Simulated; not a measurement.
# SbC3: a trial structure relaxed, part 2 of 3

The task: take a trial cell of SbC3 to zero force and stress.

DFT PBE, scalar-relativistic, plane waves, PAW. Earlier steps stand in the parts before.

## Step 3: A loose first relaxation

input.yaml, as its differences from that of step 2:

```diff
@@ -23 +23,6 @@
   eigenvalues: true
+relax:
+  adjacent_minimum: "off"
+  f_tol: 0.04
+  max_steps: 70
+  cell: { stress_tol: 0.4 }
```

The run is started by

```sh
$ dft run input.yaml --threads 1 --pin off --max-ram 2560MiB --backend cpu --events-out ev --progress --plain --runs-dir out
```

Log:

```text
Warning: RAYON_NUM_THREADS=1 ignored (pool sized by the plan → 1); use --threads N
Engine: dft, aarch64-unknown-linux-gnu
Pseudopotentials: kind: paw
Pseudopotential: Sb, paw, valence charge 15, recommended cutoff 420 eV (normal), Sb.paw
Pseudopotential: C, paw, valence charge 4, recommended cutoff 420 eV (normal), C.paw
Functional definition: PBE
  parameter kappa = 0.804
  parameter beta = 0.06672455060314922
  exchange = pbe_x(kappa = kappa, mu = beta*pi^2/3)
  correlation = pbe_c(beta = beta)
Crystal: 4 atoms, lattice volume = 65.944 Å³
Basis set: ecut = 420 eV, 1287 PW (Γ), exchange–correlation on 72×72×72 points (8 copies of the dense FFT grid, shifted against one another)
Bands: 18, of which v1, the nominal top of the filled ones, is band 14 counted from 1 (13 counted from 0)
Symmetry: 12 space group operations
Space group: R-3m (ITA 166), of the structure as read, at distance tolerance 4.0e-5 Å
k-points: 32 of 216
Non-local potential: Sb, projectors of the file, l = 0: 2, l = 1: 2, l = 2: 2, l = 3: 2
Non-local potential: C, projectors of the file, l = 0: 2, l = 1: 2, l = 2: 1
PAW form: soft (Blöchl's): semilocal exchange-correlation on the pseudo side does not see the compensation charge
PAW one-centre angular grid: Sb, 590 points (default); XC on 64 Gauss nodes
PAW one-centre angular grid: C, 110 points (default); XC on 64 Gauss nodes
Initial density: superposition of atomic densities (neutral atoms: chi_scale 0, normalization atom), corrected by the library's trained network
Initial wavefunctions: pseudopotential atomic-orbital guess
Functional: x = pbe(κ = 0.804, μ = 0.2195149727645171), c = pbe(β = 0.06672455060314922)
SCF iter   1: F=—  HF=-7221.549367 eV  |F-HF|=—  |Δ(HF+E_count)|=         —  Δρ=9.06e-3  dr2=7.53e-2  ethr=1.77e-3  ⟨swp⟩=5.4  Hψ=3095  notcnv=0
preconditioner: auto → LDOS  [insulator: Δε(μ)=0.126 eV  Ē_g=9.155 eV  σ=0.100 eV  W_gap=0.57  n_scr=14 (ndim 8)  ℏωp=18.9 eV  f_vac=0.195  D(μ)=1.35/eV (n_scr^D=8)  ε∞_Penn≈5.2  β→1.0]
SCF iter   2: F=—  HF=-7221.538643 eV  |F-HF|=—  |Δ(HF+E_count)|=   1.07e-2  Δρ=2.58e-3  dr2=3.66e-3  ethr=2.79e-4  ⟨swp⟩=2.8  Hψ=1324  notcnv=0  defer=4
SCF iter   3: F=—  HF=-7221.538869 eV  |F-HF|=—  |Δ(HF+E_count)|=   2.26e-4  Δρ=7.50e-4  dr2=4.63e-4  ethr=1.35e-5  ⟨swp⟩=2.0  Hψ=1025  notcnv=0  defer=4
SCF iter   4: F=—  HF=-7221.538807 eV  |F-HF|=—  |Δ(HF+E_count)|=   6.14e-5  Δρ=2.24e-4  dr2=2.84e-5  ethr=1.71e-6  ⟨swp⟩=2.0  Hψ=991  notcnv=0  defer=4
SCF iter   5: F=—  HF=-7221.538798 eV  |F-HF|=—  |Δ(HF+E_count)|=   9.90e-6  Δρ=2.71e-5  dr2=3.51e-7  ethr=1.05e-7  ⟨swp⟩=2.0  Hψ=982  notcnv=0  defer=4
SCF iter   6: F=-7221.538798 eV  HF=-7221.538798 eV  |F-HF|=1.01e-8  |Δ(HF+E_count)|=   2.33e-7  Δρ=4.31e-6  dr2=7.73e-9  ethr=3.70e-10  ⟨swp⟩=7.2  Hψ=2771  notcnv=0
SCF 1 converged in 6 iterations: F = -7221.538798 eV  dr2 = 7.73e-9
relax step   1: F+E_penalty+E_count = -7221.53879777 eV  Δ(F+E_penalty+E_count) = +0.000e0 eV  max|allowed force component| = 3.208e-29 eV/Å  Δτ_max = 0.0000 Å  P = +23.365 GPa  Ω = 65.944 Å³  (6 SCF iters, dr2 threshold 1.00e-7 eV, accepted)
Crystal: 4 atoms, lattice volume = 71.691 Å³
Basis set: ecut = 420 eV, 1443 PW (Γ), exchange–correlation on 72×72×72 points (8 copies of the dense FFT grid, shifted against one another)
Initial density: handed on by an earlier stage of this run
Initial wavefunctions: those handed on with the density
iter 1 solved again at ethr=1.28e-3 eV; its pass at ethr=3.10e-3 eV (dr2=3.47e-1 eV) is discarded
SCF iter   1: F=—  HF=-7222.534328 eV  |F-HF|=—  |Δ(HF+E_count)|=         —  Δρ=1.92e-2  dr2=3.53e-1  ethr=1.28e-3  ⟨swp⟩=1.0  Hψ=4710  notcnv=0
preconditioner: auto → LDOS  [metal: Δε(μ)=0.007 eV  Ē_g=8.388 eV  σ=0.100 eV  W_gap=0.04  n_scr=14 (ndim 8)  ℏωp=18.1 eV  f_vac=0.204  D(μ)=3.36/eV (n_scr^D=34)  β→1.0]
SCF iter   2: F=—  HF=-7222.453757 eV  |F-HF|=—  |Δ(HF+E_count)|=   8.06e-2  Δρ=6.13e-3  dr2=5.08e-2  ethr=1.28e-3  ⟨swp⟩=2.4  Hψ=862  notcnv=0
SCF iter   3: F=—  HF=-7222.445185 eV  |F-HF|=—  |Δ(HF+E_count)|=   8.57e-3  Δρ=1.55e-3  dr2=1.32e-3  ethr=1.88e-4  ⟨swp⟩=2.4  Hψ=936  notcnv=0
SCF iter   4: F=—  HF=-7222.444879 eV  |F-HF|=—  |Δ(HF+E_count)|=   3.06e-4  Δρ=4.06e-4  dr2=1.15e-4  ethr=4.88e-6  ⟨swp⟩=2.0  Hψ=1084  notcnv=0  defer=1
SCF iter   5: F=—  HF=-7222.444850 eV  |F-HF|=—  |Δ(HF+E_count)|=   2.89e-5  Δρ=6.95e-5  dr2=1.98e-6  ethr=4.26e-7  ⟨swp⟩=2.0  Hψ=1001  notcnv=0  defer=1
SCF iter   6: F=-7222.444854 eV  HF=-7222.444854 eV  |F-HF|=8.13e-8  |Δ(HF+E_count)|=   3.28e-6  Δρ=1.15e-5  dr2=5.30e-8  ethr=1.48e-9  ⟨swp⟩=7.5  Hψ=2947  notcnv=0
SCF 2 converged in 6 iterations: F = -7222.444854 eV  dr2 = 5.30e-8
relax step   2: F+E_penalty+E_count = -7222.44485359 eV  Δ(F+E_penalty+E_count) = -9.061e-1 eV  max|allowed force component| = 1.052e-29 eV/Å  Δτ_max = 0.0000 Å  P = +8.489 GPa  Ω = 71.691 Å³  energy of the carried Pulay correction = -7.018e-3 eV  (6 SCF iters, dr2 threshold 4.00e-7 eV, accepted)
Crystal: 4 atoms, lattice volume = 73.136 Å³
Basis set: ecut = 420 eV, 1449 PW (Γ), exchange–correlation on 72×72×72 points (8 copies of the dense FFT grid, shifted against one another)
iter 1 solved again at ethr=3.09e-4 eV; its pass at ethr=3.10e-3 eV (dr2=8.35e-2 eV) is discarded
SCF iter   1: F=—  HF=-7222.713579 eV  |F-HF|=—  |Δ(HF+E_count)|=         —  Δρ=9.35e-3  dr2=8.53e-2  ethr=3.09e-4  ⟨swp⟩=1.0  Hψ=4516  notcnv=0
preconditioner: auto → LDOS  [insulator: Δε(μ)=0.138 eV  Ē_g=7.973 eV  σ=0.100 eV  W_gap=0.63  n_scr=14 (ndim 8)  ℏωp=17.9 eV  f_vac=0.154  D(μ)=2.34/eV (n_scr^D=14)  ε∞_Penn≈6.0  β→1.0]
SCF iter   2: F=—  HF=-7222.690989 eV  |F-HF|=—  |Δ(HF+E_count)|=   2.26e-2  Δρ=1.91e-3  dr2=2.33e-3  ethr=3.09e-4  ⟨swp⟩=2.0  Hψ=956  notcnv=0
SCF iter   3: F=—  HF=-7222.691352 eV  |F-HF|=—  |Δ(HF+E_count)|=   3.63e-4  Δρ=5.90e-4  dr2=2.80e-4  ethr=8.65e-6  ⟨swp⟩=2.0  Hψ=1028  notcnv=0
SCF iter   4: F=—  HF=-7222.691325 eV  |F-HF|=—  |Δ(HF+E_count)|=   2.71e-5  Δρ=2.17e-4  dr2=2.71e-5  ethr=1.04e-6  ⟨swp⟩=2.0  Hψ=987  notcnv=0
SCF iter   5: F=—  HF=-7222.691319 eV  |F-HF|=—  |Δ(HF+E_count)|=   6.50e-6  Δρ=3.73e-5  dr2=5.99e-7  ethr=1.01e-7  ⟨swp⟩=2.0  Hψ=1000  notcnv=0
SCF iter   6: F=-7222.691319 eV  HF=-7222.691319 eV  |F-HF|=1.15e-8  |Δ(HF+E_count)|=   4.45e-7  Δρ=5.37e-6  dr2=1.65e-8  ethr=1.48e-9  ⟨swp⟩=5.7  Hψ=2560  notcnv=0
SCF 3 converged in 6 iterations: F = -7222.691319 eV  dr2 = 1.65e-8
relax step   3: F+E_penalty+E_count = -7222.69131900 eV  Δ(F+E_penalty+E_count) = -2.465e-1 eV  max|allowed force component| = 1.262e-29 eV/Å  Δτ_max = 0.0000 Å  P = +1.921 GPa  Ω = 73.136 Å³  energy of the carried Pulay correction = -7.696e-3 eV  (6 SCF iters, dr2 threshold 4.00e-7 eV, accepted)
[... from here on, the SCF cycles and remarks between the steps are left out ...]
relax step   4: F+E_penalty+E_count = -7222.73627381 eV  Δ(F+E_penalty+E_count) = -4.495e-2 eV  max|allowed force component| = 1.091e-29 eV/Å  Δτ_max = 0.0000 Å  P = -0.803 GPa  Ω = 71.148 Å³  energy of the carried Pulay correction = -3.936e-3 eV  (5 SCF iters, dr2 threshold 4.00e-7 eV, accepted)
relax step   5: F+E_penalty+E_count = -7222.76134970 eV  Δ(F+E_penalty+E_count) = -2.508e-2 eV  max|allowed force component| = 8.760e-30 eV/Å  Δτ_max = 0.0000 Å  P = -1.389 GPa  Ω = 67.719 Å³  energy of the carried Pulay correction = +1.700e-3 eV  (5 SCF iters, dr2 threshold 4.00e-7 eV, accepted)
relax step   6: F+E_penalty+E_count = -7222.79004985 eV  Δ(F+E_penalty+E_count) = -2.870e-2 eV  max|allowed force component| = 5.785e-30 eV/Å  Δτ_max = 0.0000 Å  P = -0.719 GPa  Ω = 63.682 Å³  energy of the carried Pulay correction = +8.370e-3 eV  (6 SCF iters, dr2 threshold 4.00e-7 eV, accepted)
relax step   7: F+E_penalty+E_count = -7222.82421772 eV  Δ(F+E_penalty+E_count) = -3.417e-2 eV  max|allowed force component| = 3.024e-30 eV/Å  Δτ_max = 0.0000 Å  P = +0.154 GPa  Ω = 59.759 Å³  energy of the carried Pulay correction = +1.521e-2 eV  (6 SCF iters, dr2 threshold 4.00e-7 eV, accepted)
relax step   8: F+E_penalty+E_count = -7222.86890460 eV  Δ(F+E_penalty+E_count) = -4.469e-2 eV  max|allowed force component| = 3.155e-30 eV/Å  Δτ_max = 0.0000 Å  P = +0.333 GPa  Ω = 56.138 Å³  energy of the carried Pulay correction = +2.196e-2 eV  (6 SCF iters, dr2 threshold 4.00e-7 eV, accepted)
relax step   9: F+E_penalty+E_count = -7222.91745476 eV  Δ(F+E_penalty+E_count) = -4.855e-2 eV  max|allowed force component| = 5.259e-30 eV/Å  Δτ_max = 0.0000 Å  P = +0.893 GPa  Ω = 52.716 Å³  energy of the carried Pulay correction = +2.870e-2 eV  (6 SCF iters, dr2 threshold 4.00e-7 eV, accepted)
relax step  10: F+E_penalty+E_count = -7223.02800273 eV  Δ(F+E_penalty+E_count) = -1.105e-1 eV  max|allowed force component| = 5.292e-30 eV/Å  Δτ_max = 0.0000 Å  P = +1.390 GPa  Ω = 49.381 Å³  energy of the carried Pulay correction = +3.563e-2 eV  (6 SCF iters, dr2 threshold 4.00e-7 eV, accepted)
relax step  11: F+E_penalty+E_count = -7223.23139985 eV  Δ(F+E_penalty+E_count) = -2.034e-1 eV  max|allowed force component| = 2.629e-30 eV/Å  Δτ_max = 0.0000 Å  P = +4.135 GPa  Ω = 46.210 Å³  energy of the carried Pulay correction = +4.261e-2 eV  (6 SCF iters, dr2 threshold 4.00e-7 eV, accepted)
relax step  12: F+E_penalty+E_count = -7223.32280088 eV  Δ(F+E_penalty+E_count) = -9.140e-2 eV  max|allowed force component| = 1.420e-29 eV/Å  Δτ_max = 0.0000 Å  P = +8.041 GPa  Ω = 43.336 Å³  energy of the carried Pulay correction = +4.937e-2 eV  (6 SCF iters, dr2 threshold 4.00e-7 eV, accepted)
relax step  13: F+E_penalty+E_count = -7223.35027498 eV  Δ(F+E_penalty+E_count) = -2.747e-2 eV  max|allowed force component| = 1.709e-30 eV/Å  Δτ_max = 0.0000 Å  P = -5.596 GPa  Ω = 47.128 Å³  energy of the carried Pulay correction = +4.251e-2 eV  (6 SCF iters, dr2 threshold 4.00e-7 eV, accepted)
relax step  14: F+E_penalty+E_count = -7223.38996997 eV  Δ(F+E_penalty+E_count) = -3.969e-2 eV  max|allowed force component| = 1.717e-30 eV/Å  Δτ_max = 0.0000 Å  P = -0.373 GPa  Ω = 45.180 Å³  energy of the carried Pulay correction = +4.625e-2 eV  (6 SCF iters, dr2 threshold 4.00e-7 eV, accepted)
relax step  15: F+E_penalty+E_count = -7223.39091410 eV  Δ(F+E_penalty+E_count) = -9.441e-4 eV  max|allowed force component| = 1.311e-30 eV/Å  Δτ_max = 0.0000 Å  P = +0.006 GPa  Ω = 45.134 Å³  energy of the carried Pulay correction = +4.627e-2 eV  (6 SCF iters, dr2 threshold 4.00e-7 eV, accepted)
relax step  16: F+E_penalty+E_count = -7223.39135834 eV  Δ(F+E_penalty+E_count) = -4.442e-4 eV  max|allowed force component| = 4.043e-30 eV/Å  Δτ_max = 0.0000 Å  P = +0.124 GPa  Ω = 45.277 Å³  energy of the carried Pulay correction = +4.587e-2 eV  (6 SCF iters, dr2 threshold 4.00e-7 eV, accepted)
relax step  17: F+E_penalty+E_count = -7223.46326967 eV  Δ(F+E_penalty+E_count) = -7.191e-2 eV  max|allowed force component| = 2.465e-30 eV/Å  Δτ_max = 0.0000 Å  P = +1.677 GPa  Ω = 45.277 Å³  stress off target by 2.71e0 GPa  SCF on the basis re-selected at this cell (its energy is not comparable with the rows above)  (6 SCF iters)
relax step  18: F+E_penalty+E_count = -7223.47535727 eV  Δ(F+E_penalty+E_count) = -1.209e-2 eV  max|allowed force component| = 1.486e-29 eV/Å  Δτ_max = 0.0000 Å  P = +0.433 GPa  Ω = 45.508 Å³  energy of the carried Pulay correction = -3.928e-4 eV  (6 SCF iters, dr2 threshold 4.00e-7 eV, accepted)
relax step  19: F+E_penalty+E_count = -7223.49931358 eV  Δ(F+E_penalty+E_count) = -2.396e-2 eV  max|allowed force component| = 5.259e-31 eV/Å  Δτ_max = 0.0000 Å  P = +2.326 GPa  Ω = 44.568 Å³  energy of the carried Pulay correction = +1.935e-3 eV  (6 SCF iters, dr2 threshold 4.00e-7 eV, accepted)
relax step  20: F+E_penalty+E_count = -7223.50634678 eV  Δ(F+E_penalty+E_count) = -7.033e-3 eV  max|allowed force component| = 1.890e-30 eV/Å  Δτ_max = 0.0000 Å  P = -1.139 GPa  Ω = 45.872 Å³  energy of the carried Pulay correction = -7.952e-4 eV  (6 SCF iters, dr2 threshold 4.00e-7 eV, accepted)
relax step  21: F+E_penalty+E_count = -7223.42899550 eV  Δ(F+E_penalty+E_count) = +7.735e-2 eV  max|allowed force component| = 1.578e-30 eV/Å  Δτ_max = 0.0000 Å  P = -5.154 GPa  Ω = 47.868 Å³  energy of the carried Pulay correction = -5.087e-3 eV  (6 SCF iters, dr2 threshold 4.00e-7 eV, rejected (line search))
relax step  22: F+E_penalty+E_count = -7223.50640632 eV  Δ(F+E_penalty+E_count) = -5.954e-5 eV  max|allowed force component| = 4.207e-30 eV/Å  Δτ_max = 0.0000 Å  P = -0.411 GPa  Ω = 45.661 Å³  energy of the carried Pulay correction = -5.278e-4 eV  (8 SCF iters, rejected (line search))
relax step  23: F+E_penalty+E_count = -7223.51341230 eV  Δ(F+E_penalty+E_count) = -7.066e-3 eV  max|allowed force component| = 1.578e-30 eV/Å  Δτ_max = 0.0000 Å  P = -0.348 GPa  Ω = 45.608 Å³  energy of the carried Pulay correction = -3.299e-4 eV  (6 SCF iters, accepted)
relax step  24: F+E_penalty+E_count = -7223.51736187 eV  Δ(F+E_penalty+E_count) = -3.950e-3 eV  max|allowed force component| = 1.578e-30 eV/Å  Δτ_max = 0.0000 Å  P = -0.306 GPa  Ω = 45.608 Å³  stress off target by 4.51e-1 GPa  SCF on the basis re-selected at this cell (its energy is not comparable with the rows above)  (6 SCF iters)
relax step  25: F+E_penalty+E_count = -7223.51772016 eV  Δ(F+E_penalty+E_count) = -3.583e-4 eV  max|allowed force component| = 3.353e-30 eV/Å  Δτ_max = 0.0000 Å  P = +0.026 GPa  Ω = 45.492 Å³  energy of the carried Pulay correction = +2.041e-4 eV  (6 SCF iters, dr2 threshold 4.00e-7 eV, accepted)
iter 1 solved again at ethr=1.10e-7 eV; its pass at ethr=3.10e-3 eV (dr2=2.97e-5 eV) is discarded
SCF iter   1: F=—  HF=-7223.517444 eV  |F-HF|=—  |Δ(HF+E_count)|=         —  Δρ=9.54e-6  dr2=6.72e-9  ethr=1.10e-7  ⟨swp⟩=3.2  Hψ=4376  notcnv=0
eigensolver tolerance schedule: the retry pair's looser diagonalisation over-reported the residual by 4422.96 of it (diagonalisation noise at 0.19 of the residual, at the tolerance the schedule requests for it); recorded, not acted on — ethr = c·dr2/N_el stays at c = 1.0e-1
preconditioner: auto → none  [insulator: Δε(μ)=0.109 eV  Ē_g=8.068 eV  σ=0.100 eV  W_gap=0.50  n_scr=12 (ndim 8)  ℏωp=22.7 eV  f_vac=0.000  D(μ)=2.17/eV (n_scr^D=18)  ε∞_Penn≈8.9]
SCF iter   2: F=—  HF=-7223.517540 eV  |F-HF|=—  |Δ(HF+E_count)|=   9.59e-5  Δρ=4.90e-6  dr2=1.55e-9  ethr=2.49e-11  ⟨swp⟩=2.8  Hψ=1136  notcnv=0
iter 3 did not close the SCF: its close was put off for the readings that it lacked (scf_convergence_deferred on its scf_iter line)
SCF iter   3: F=-7223.517540 eV  HF=-7223.517540 eV  |F-HF|=1.10e-9  |Δ(HF+E_count)|=   5.64e-9  Δρ=1.96e-6  dr2=2.03e-10  ethr=5.74e-12  ⟨swp⟩=2.0  Hψ=819  notcnv=0
iter 4 did not close the SCF: its close was put off for the readings that it lacked (scf_convergence_deferred on its scf_iter line)
SCF iter   4: F=-7223.517540 eV  HF=-7223.517540 eV  |F-HF|=1.82e-12  |Δ(HF+E_count)|=   1.14e-9  Δρ=1.48e-7  dr2=4.31e-12  ethr=1.00e-12  ⟨swp⟩=2.0  Hψ=850  notcnv=0
iter 5 did not close the SCF: its close was put off for the readings that it lacked (scf_convergence_deferred on its scf_iter line)
SCF iter   5: F=-7223.517540 eV  HF=-7223.517540 eV  |F-HF|=1.82e-12  |Δ(HF+E_count)|=    0.00e0  Δρ=5.12e-8  dr2=8.79e-13  ethr=1.00e-12  ⟨swp⟩=1.0  Hψ=576  notcnv=0
iter 6 did not close the SCF: its close was put off for the readings that it lacked (scf_convergence_deferred on its scf_iter line)
SCF iter   6: F=-7223.517540 eV  HF=-7223.517540 eV  |F-HF|=2.73e-12  |Δ(HF+E_count)|=  4.55e-12  Δρ=1.35e-8  dr2=3.47e-14  ethr=1.00e-12  ⟨swp⟩=1.0  Hψ=576  notcnv=0
SCF iter   7: F=-7223.517540 eV  HF=-7223.517540 eV  |F-HF|=3.64e-12  |Δ(HF+E_count)|=  9.09e-13  Δρ=2.51e-9  dr2=7.64e-16  ethr=1.00e-12  ⟨swp⟩=1.0  Hψ=1280  notcnv=0
SCF 26 converged in 7 iterations: F = -7223.517540 eV  dr2 = 7.64e-16
relax step  26: F+E_penalty+E_count = -7223.51754014 eV  Δ(F+E_penalty+E_count) = +1.800e-4 eV  max|allowed force component| = 6.968e-30 eV/Å  Δτ_max = 0.0000 Å  P = +0.026 GPa  Ω = 45.492 Å³  stress off target by 3.73e-2 GPa  SCF on the basis re-selected at this cell (its energy is not comparable with the rows above)  (7 SCF iters)
basis re-selected at this cell: Δ(F+E_penalty+E_count) = +1.800e-4 eV, ΔP = -0.000 GPa vs the last step (what re-selecting the basis moved, of the pressure what is left beyond the Pulay correction that the steps carried, after the strain that the cell walked since its last selection, with what the two solves' SCF thresholds leave and, on support functions, any second-order correction that the steps lacked; it is no measure of the basis error at this ecutwfc). This SCF's stress stands 3.73e-2 GPa from its target on what of the cell is left free (relax.cell.stress_tol is 4.00e-1 GPa) and its largest allowed force component is 6.97e-30 eV/Å (relax.f_tol is 4.00e-2 eV/Å): within both
SCF converged after 7 iterations
Free energy (F): -7223.517540 eV
Harris-Foulkes:  -7223.517540 eV  (|F-HF|=3.64e-12)
Internal energy: -7223.506704 eV  (E = F + TS)
E sigma→0 (E₀):  -7223.512122 eV
Entropy (-TS):   -0.010836 eV (-2.709 meV/atom)
Fermi energy:    11.681661 eV
--- Per-component energies (eV) ---
  E_band       = -84.719818
  E_kinetic    = 440.746452
  E_local      = -1543.014017  (includes V_loc(G=0)·N_el)
  E_nonlocal   = 449.729266
  E_hartree    = 671.684707
  E_xc         = -276.415661
  E_vxc        = -266.699778  (∫ρ·V_xc dr)
  E_paw        = -4868.588718  (= ΣΔE_a)
  E_vpaw       = -508.851159  (= ΣTr[D̂ρ^β])
  E_aug_tail   = 0.000004  (compensation charges beyond the density's cutoff)
  E_ewald      = -2097.648736
  E_smearing   = -0.010836  (= −TS)
  E_closure    = 0.000000  (closes the sum)
  Σ components = -7223.517540   (vs F -7223.517540, Δ=0.00e0)
--- Forces (eV/Å), atoms counted from 1 ---
  atom   1  Sb    -0.00000000    -0.00000000    -0.00000000
  atom   2  C     -0.00000000     0.00000000    -0.00000000
  atom   3  C     -0.00000000     0.00000000    -0.00000000
  atom   4  C      0.00000000     0.00000000    -0.00000000
  max |Σ_I F_I| component: 1.42e-29 eV/Å
--- Stress (GPa, compression-positive) ---
        0.037341      -0.000000       0.000000
       -0.000000       0.037341      -0.000000
        0.000000      -0.000000       0.003027
  P = ⅓ Tr σ = 0.0259 GPa (0.259 kbar)
--- Band table (eV; the first three rows and the last of 32) ---
  k-point 0: bands = ["-17.8701", "-17.8701", "-17.8221", "-17.8146", "-17.8146", "-4.4177", "4.4728", "4.4728", "6.2086", "6.2086", "6.3001", "7.7505", "11.9167", "11.9167", "12.3820", "13.8707", "14.5114", "14.5114"]
  k-point 1: bands = ["-17.8695", "-17.8597", "-17.8252", "-17.8185", "-17.8153", "-4.1184", "2.6958", "4.5517", "6.3684", "6.5231", "6.6507", "9.6842", "11.4518", "11.6567", "11.9683", "13.5076", "13.9385", "14.3217"]
  k-point 2: bands = ["-17.8682", "-17.8389", "-17.8324", "-17.8265", "-17.8155", "-3.2265", "0.2990", "4.7297", "6.7297", "7.4240", "7.5451", "10.3919", "10.4805", "10.8651", "12.1946", "12.9247", "13.7754", "14.4370"]
  k-point 31: bands = ["-17.8570", "-17.8471", "-17.8471", "-17.8022", "-17.8022", "1.8373", "2.4928", "2.4928", "3.8908", "4.2494", "4.3889", "4.3889", "5.9089", "14.7377", "14.7941", "14.7941", "15.6916", "15.6916"]
--- Relaxed structure (23 steps of the walk, 21 accepted, 3 SCFs on fresh bases) ---
  F+E_penalty+E_count = -7223.51754014 eV   max|allowed force component| = 6.968e-30 eV/Å   (the final SCF, on the basis selected at the relaxed cell)
  cell:  # Å, volume = 45.4919 Å³
    - [2.4858767745779846, 1.435221625764494, 2.125123271030863]
    - [-2.4858767745779846, 1.435221625764494, 2.125123271030863]
    - [1.0542077725731754e-33, -2.8704432491600196, 2.125123272630767]
  atoms:
    - { symbol: Sb, position: [-2.726199116553304e-34, -3.5856968630215756e-34, -8.719382915405832e-35] }
    - { symbol: C, position: [0.5, 0.5, -5.551115123125783e-17] }
    - { symbol: C, position: [1.1102230246251565e-16, 0.5000000000000001, 0.5] }
    - { symbol: C, position: [0.5000000000000001, 1.1102230246251565e-16, 0.5] }
```

Wall time 1.8 min (1 thread of Arm Neoverse N1, shared host); peak memory 0.37 GiB.

Step by step:

| step | E - E(step 1) (eV/cell) | largest force component (eV/Å) | pressure (GPa) | volume (Å³) |
| --- | --- | --- | --- | --- |
| 1 | 0.0000 | 0.0000 | 23.36 | 65.94 |
| 2 | -0.9061 | 0.0000 | 8.49 | 71.69 |
| 3 | -1.1525 | 0.0000 | 1.92 | 73.14 |
| 4 | -1.1975 | 0.0000 | -0.80 | 71.15 |
| 5 | -1.2226 | 0.0000 | -1.39 | 67.72 |
| 6 | -1.2513 | 0.0000 | -0.72 | 63.68 |
| 7 | -1.2854 | 0.0000 | 0.15 | 59.76 |
| 8 | -1.3301 | 0.0000 | 0.33 | 56.14 |
| 9 | -1.3787 | 0.0000 | 0.89 | 52.72 |
| 10 | -1.4892 | 0.0000 | 1.39 | 49.38 |
| 11 | -1.6926 | 0.0000 | 4.13 | 46.21 |
| 12 | -1.7840 | 0.0000 | 8.04 | 43.34 |
| 13 | -1.8115 | 0.0000 | -5.60 | 47.13 |
| 14 | -1.8512 | 0.0000 | -0.37 | 45.18 |
| 15 | -1.8521 | 0.0000 | 0.01 | 45.13 |
| 16 | -1.8526 | 0.0000 | 0.12 | 45.28 |
| 17 | -1.9245 | 0.0000 | 1.68 | 45.28 |
| 18 | -1.9366 | 0.0000 | 0.43 | 45.51 |
| 19 | -1.9605 | 0.0000 | 2.33 | 44.57 |
| 20 | -1.9675 | 0.0000 | -1.14 | 45.87 |
| 21 | -1.8902 | 0.0000 | -5.15 | 47.87 |
| 22 | -1.9676 | 0.0000 | -0.41 | 45.66 |
| 23 | -1.9746 | 0.0000 | -0.35 | 45.61 |
| 24 | -1.9786 | 0.0000 | -0.31 | 45.61 |
| 25 | -1.9789 | 0.0000 | 0.03 | 45.49 |
| 26 | -1.9787 | 0.0000 | 0.03 | 45.49 |

Step 1 is the start. Steps 17, 24, 26 each repeat the geometry before them on a plane-wave basis chosen anew, so the energy can jump there without any move. Steps 21, 22 were tried and not accepted.

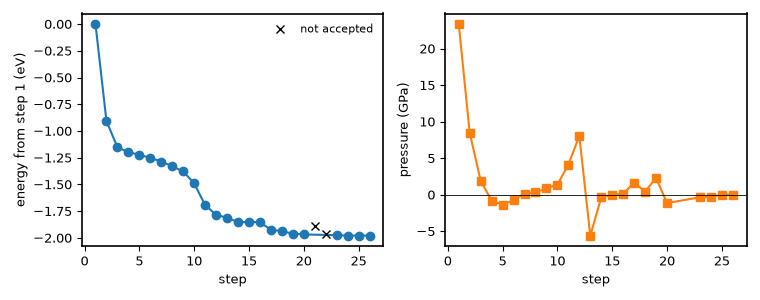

Energy and pressure along the relaxation.

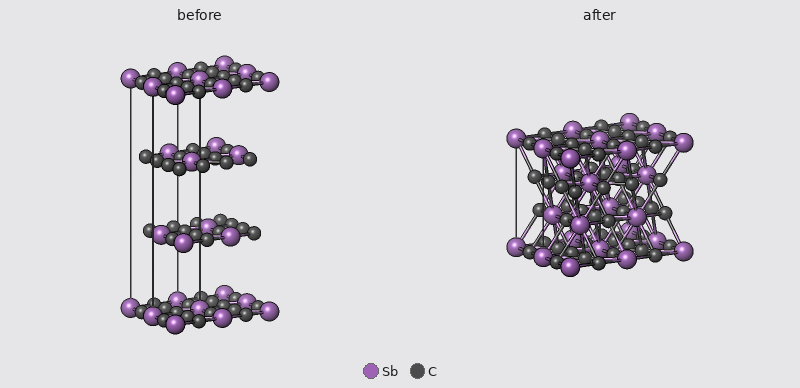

Before and after, at one scale.

Lengths and angles in the start's conventional setting:

|  | before | after | change |
| --- | --- | --- | --- |
| a (Å) | 4.120 | 4.972 | +20.7 % |
| b (Å) | 4.120 | 4.972 | +20.7 % |
| c (Å) | 13.456 | 6.375 | -52.6 % |
| volume (Å³/atom) | 16.49 | 11.37 | -31.0 % |
| shortest distance (Å) | 2.060 | 2.486 | +20.7 % |
| space group (0.01 Å) | R-3m | R-3m | same |

The run keeps the 12 symmetry operations of the start, so it could not have lowered the symmetry.

(Continued in part 3 of 3.)
